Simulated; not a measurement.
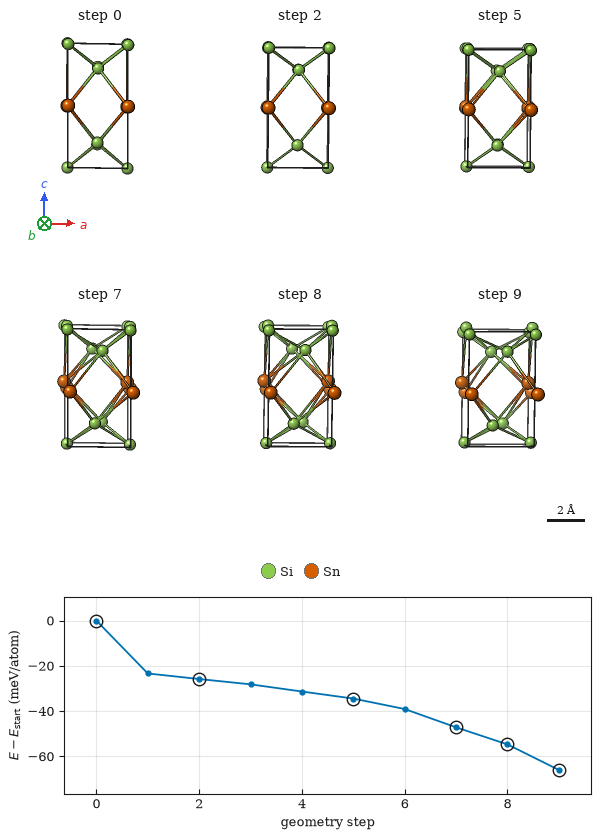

Frames of a relaxation of a crystal of Si₃Sn (a generated structure, set up in P1) (coarse preliminary run), marked on the history of the run. The picture is a ball-and-stick view of the cell of the calculation, seen along the b axis.

Level of theory: DFT PBE, scalar-relativistic, plane waves, PAW. (plane-wave cutoff 420 eV; k-point mesh 6 × 4 × 4; occupations gaussian; smearing width 0.2 eV; no spin polarisation; cell and atoms relaxed; force threshold 0.025 eV/Å; at most 60 steps)

What happens along the run?

Answer. The run was cut off at its time limit before the relaxation converged, so the last structure is only a point on the way. After 9 geometry steps the energy has fallen by 66.0 meV per atom. The largest force component goes from 0.62 to 0.099 eV/Å. The pressure goes from −3.41 to 0.57 GPa. The atom that moves furthest relative to the cell is a Si atom (0.49 Å roughly along [3 −2 1]). Largest moves by element: Si 0.49 Å, Sn 0.35 Å. Cell: a 3.326 → 3.684 Å (+10.8 %), b 6.690 → 6.651 Å (−0.6 %), c 6.896 → 6.372 Å (−7.6 %), α 91.9° → 89.8°, β 91.0° → 89.4°, γ 91.5° → 97.1°. Volume +1.1 %. Near-neighbour distances that change, for instance: Si–Si 2.753 → 3.415 Å, Si–Si 2.699 → 3.299 Å, Si–Si 2.829 → 3.414 Å, Si–Si 3.381 → 2.855 Å. Among the angles between lasting bonds that change: Si–Si–Si 59.9° → 89.2°, Si–Si–Si 61.9° → 89.2°, Si–Si–Si 60.9° → 83.0°. The space group stays P1 (No. 1). From step 0 to 2: a Si atom moves most (0.12 Å), volume −4.6 %, energy −25.8 meV per atom. From step 2 to 5: a Si atom moves most (0.08 Å), volume +0.8 %, energy −8.6 meV per atom. From step 5 to 7: Si atoms move most (0.30 Å), volume +1.2 %, energy −12.7 meV per atom. From step 7 to 8: Si atoms move most (0.09 Å), volume +0.7 %, energy −7.5 meV per atom. From step 8 to 9: Si atoms move most (0.11 Å), volume +3.0 %, energy −11.3 meV per atom.

The PBE cell relaxation behind this (8 atoms in its input) was stopped at its time limit after 4.9 min of wall time on one thread of Intel Xeon Platinum 8259CL (Skylake/Cascade Lake), with a peak memory of 0.55 GiB. Launch command: `dft run input.yaml --threads 1 --pin off --max-ram 2560MiB --backend cpu --events-out ev --progress --plain --runs-dir out`. The host was shared with other jobs. The program was a development build.
